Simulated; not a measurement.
# Phonon branches of MoSeS

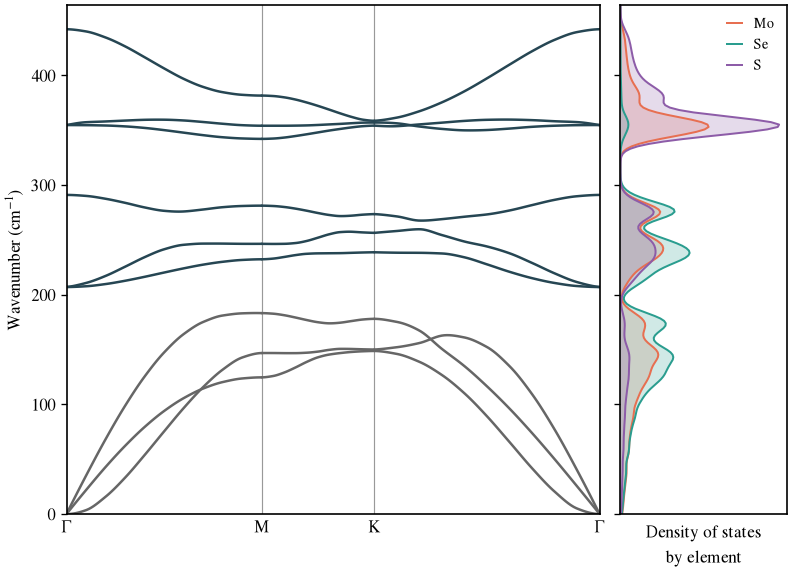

A single layer of MoSeS with a hexagonal cell, 3.2 Å from its lowest to its highest nuclei, a = 3.203 Å in the plane. The phonons were computed with PBEsol by linear response on a 6 × 6 × 1 mesh of wavevectors (a plane-wave cutoff of 420 eV and 12 × 12 × 1 k-points). Acoustic and optical branches have colours of their own. The density of states beside it is slightly smoothed.

The primitive cell holds three atoms, which makes nine branches: three acoustic ones and six optical ones. On the lines shown the spectrum ends at 442 cm⁻¹, at Γ. Between 291 and 342 cm⁻¹ there are no modes; this gap parts the lower 6 branches from the upper 3. Half of the modes lie below 247 cm⁻¹, and the density of states is highest near 355 cm⁻¹.

Run time: 7.1 min on 8 threads of Arm Neoverse V1, shared host (DFPT phonons, PBEsol, MoSeS, 3 atoms, k-mesh 12×12×1, cutoff 420 eV, q-mesh 6×6×1).
